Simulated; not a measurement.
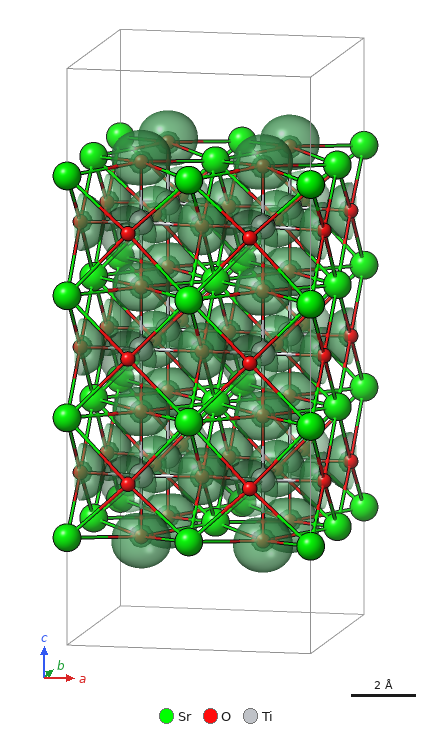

The picture shows: Sr₄Ti₃O₁₀ (slab). Isosurface of the electron localisation function at 0.7 (green), seen slightly off an axis. Only the valence region is drawn (cores and ρ < 0.01 e/Å³ removed). Sticks mark near contacts.

Computed without spin polarisation.

Level of theory: DFT PBE, scalar-relativistic, plane waves, PAW.

Core electrons are frozen (PAW), and the valence fields are smoothed inside the atomic spheres.

The calculation's input:

```
crystal:
  lattice:
    - [7.81, 0.0, 0.0]
    - [0.0, 7.81, 0.0]
    - [0.0, 0.0, 23.715]
  atoms:
    - { symbol: Sr, position: [0.0, 0.0, 0.2530044276] }
    - { symbol: O, position: [0.25, 0.25, 0.2530044276] }
    - { symbol: Ti, position: [0.25, 0.25, 0.3353362851] }
    - { symbol: O, position: [0.25, 0.0, 0.3353362851] }
    - { symbol: O, position: [0.0, 0.25, 0.3353362851] }
    - { symbol: Sr, position: [0.0, 0.0, 0.4176681425] }
    - { symbol: O, position: [0.25, 0.25, 0.4176681425] }
    - { symbol: Ti, position: [0.25, 0.25, 0.5] }
    - { symbol: O, position: [0.25, 0.0, 0.5] }
    - { symbol: O, position: [0.0, 0.25, 0.5] }
    - { symbol: Sr, position: [0.0, 0.0, 0.5823318575] }
    - { symbol: O, position: [0.25, 0.25, 0.5823318575] }
    - { symbol: Ti, position: [0.25, 0.25, 0.6646637149] }
    - { symbol: O, position: [0.25, 0.0, 0.6646637149] }
    - { symbol: O, position: [0.0, 0.25, 0.6646637149] }
    - { symbol: Sr, position: [0.0, 0.0, 0.7469955724] }
    - { symbol: O, position: [0.25, 0.25, 0.7469955724] }
    - { symbol: Sr, position: [0.0, 0.5, 0.2530044276] }
    - { symbol: O, position: [0.25, 0.75, 0.2530044276] }
    - { symbol: Ti, position: [0.25, 0.75, 0.3353362851] }
    - { symbol: O, position: [0.25, 0.5, 0.3353362851] }
    - { symbol: O, position: [0.0, 0.75, 0.3353362851] }
    - { symbol: Sr, position: [0.0, 0.5, 0.4176681425] }
    - { symbol: O, position: [0.25, 0.75, 0.4176681425] }
    - { symbol: Ti, position: [0.25, 0.75, 0.5] }
    - { symbol: O, position: [0.25, 0.5, 0.5] }
    - { symbol: O, position: [0.0, 0.75, 0.5] }
    - { symbol: Sr, position: [0.0, 0.5, 0.5823318575] }
    - { symbol: O, position: [0.25, 0.75, 0.5823318575] }
    - { symbol: Ti, position: [0.25, 0.75, 0.6646637149] }
    - { symbol: O, position: [0.25, 0.5, 0.6646637149] }
    - { symbol: O, position: [0.0, 0.75, 0.6646637149] }
    - { symbol: Sr, position: [0.0, 0.5, 0.7469955724] }
    - { symbol: O, position: [0.25, 0.75, 0.7469955724] }
    - { symbol: Sr, position: [0.5, 0.0, 0.2530044276] }
    - { symbol: O, position: [0.75, 0.25, 0.2530044276] }
    - { symbol: Ti, position: [0.75, 0.25, 0.3353362851] }
    - { symbol: O, position: [0.75, 0.0, 0.3353362851] }
    - { symbol: O, position: [0.5, 0.25, 0.3353362851] }
    - { symbol: Sr, position: [0.5, 0.0, 0.4176681425] }
    - { symbol: O, position: [0.75, 0.25, 0.4176681425] }
    - { symbol: Ti, position: [0.75, 0.25, 0.5] }
    - { symbol: O, position: [0.75, 0.0, 0.5] }
    - { symbol: O, position: [0.5, 0.25, 0.5] }
    - { symbol: Sr, position: [0.5, 0.0, 0.5823318575] }
    - { symbol: O, position: [0.75, 0.25, 0.5823318575] }
    - { symbol: Ti, position: [0.75, 0.25, 0.6646637149] }
    - { symbol: O, position: [0.75, 0.0, 0.6646637149] }
    - { symbol: O, position: [0.5, 0.25, 0.6646637149] }
    - { symbol: Sr, position: [0.5, 0.0, 0.7469955724] }
    - { symbol: O, position: [0.75, 0.25, 0.7469955724] }
    - { symbol: Sr, position: [0.5, 0.5, 0.2530044276] }
    - { symbol: O, position: [0.75, 0.75, 0.2530044276] }
    - { symbol: Ti, position: [0.75, 0.75, 0.3353362851] }
    - { symbol: O, position: [0.75, 0.5, 0.3353362851] }
    - { symbol: O, position: [0.5, 0.75, 0.3353362851] }
    - { symbol: Sr, position: [0.5, 0.5, 0.4176681425] }
    - { symbol: O, position: [0.75, 0.75, 0.4176681425] }
    - { symbol: Ti, position: [0.75, 0.75, 0.5] }
    - { symbol: O, position: [0.75, 0.5, 0.5] }
    - { symbol: O, position: [0.5, 0.75, 0.5] }
    - { symbol: Sr, position: [0.5, 0.5, 0.5823318575] }
    - { symbol: O, position: [0.75, 0.75, 0.5823318575] }
    - { symbol: Ti, position: [0.75, 0.75, 0.6646637149] }
    - { symbol: O, position: [0.75, 0.5, 0.6646637149] }
    - { symbol: O, position: [0.5, 0.75, 0.6646637149] }
    - { symbol: Sr, position: [0.5, 0.5, 0.7469955724] }
    - { symbol: O, position: [0.75, 0.75, 0.7469955724] }
scf:
  occupations: { method: gaussian, width: 0.03 }
output:
  forces: true
  stress: false
  write_density: true
  write_potential: true
  elf: true
  volumetric_format: npy
hamiltonian:
  xc: pbe
efield:
  axis: 3
  dipole_correction: true
kpoints:
  mp_grid: { grid: [4, 4, 1] }
relax:
  f_tol: 0.015
```

Command:

```sh
dft run input.yaml --threads 8 --pin off --max-ram 40960MiB --backend cpu --events-out ev --progress --plain --runs-dir out
```

The fields are those of the run's last geometry, not of the input's.

**Where are the electrons localised?**

The ELF exceeds this value in 40 regions wrapped around O (the valence shell of each), counted in one cell of 68 atoms. Counts are for one cell; the picture repeats the cell along the surface. Along the contacts the grid gives the following. Ti–O (1.93 Å): the ELF peaks at about 0.80 in the valence shell of O, 0.6 Å from its nucleus, and is about 0.25 at the midpoint (no localised pair shows between them). Sr–O (2.63 Å): the ELF is about 0.05 at the midpoint; a largely ionic contact.

**Does the calculation give a band gap?**

It is gapped, with a Kohn–Sham gap of 1.8 eV on the k-point mesh (the band edges may lie off the mesh, which would make the gap smaller).

A run of the PBE relaxation behind this (68 atoms in its input) took 5.4 min on 8 threads of Intel Xeon Platinum 8259CL (Skylake/Cascade Lake), with a peak memory of 13 GiB. The host was shared, so the time is rough. The program was a development build.
